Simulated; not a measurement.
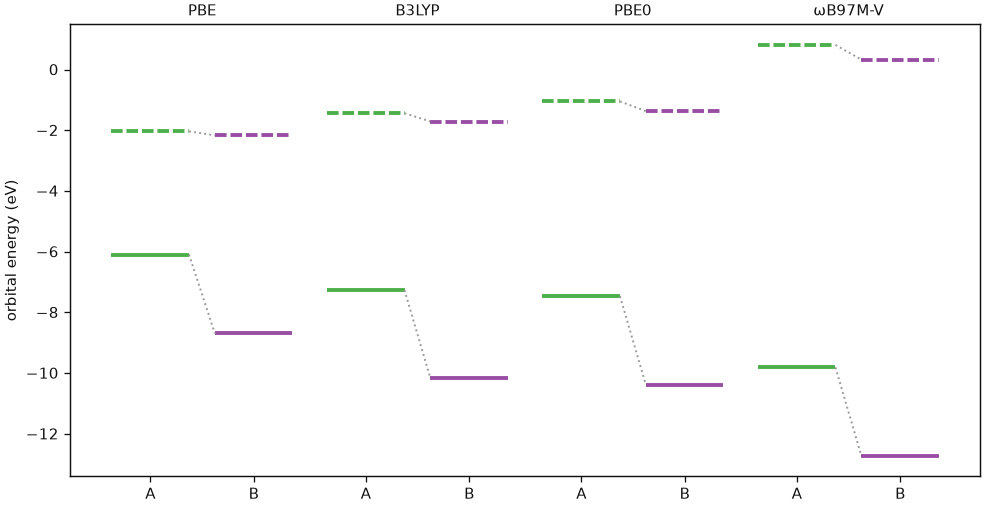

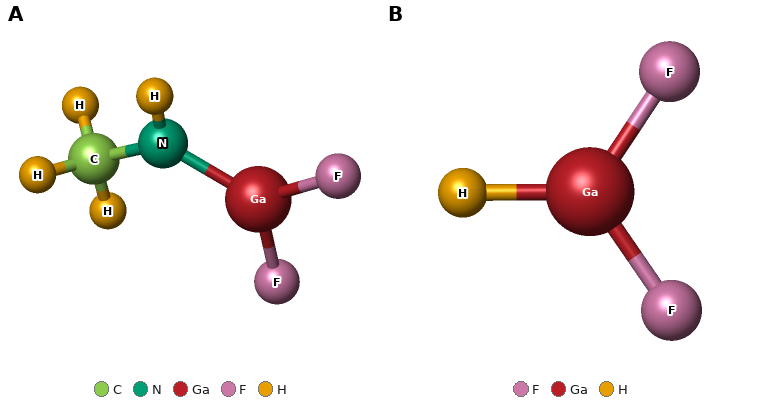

One change: A, CH₄F₂GaN (SMILES C[NH][Ga]([F])[F]), becomes B, GaHF₂ (SMILES [F][GaH][F]). CH₄N (bound through N) on Ga is replaced by H. HOMO (solid) and LUMO (dashed) computed in def2-TZVPP at PBE0-D4/def2-TZVP geometries, both minima by their frequencies, gas phase. Empty levels above zero depend strongly on the basis.

> What does the change do to HOMO and LUMO?

PBE: the HOMO falls by 2.60 eV, the LUMO falls by 0.13 eV, and the separation goes from 4.06 to 6.53 eV. B3LYP: the HOMO falls by 2.90 eV, the LUMO falls by 0.27 eV, and the separation goes from 5.83 to 8.46 eV. PBE0: the HOMO falls by 2.92 eV, the LUMO falls by 0.32 eV, and the separation goes from 6.42 to 9.02 eV. ωB97M-V: the HOMO falls by 2.91 eV, the LUMO falls by 0.49 eV, and the separation goes from 10.63 to 13.05 eV.

> Do the functionals agree on the effect?

They agree on the direction for both levels; the HOMO shift lies between −2.92 and −2.60 eV and the LUMO shift between −0.49 and −0.13 eV, while the separations themselves differ by up to 6.6 eV between functionals.

Known limits of this run: one conformer of each flexible molecule.
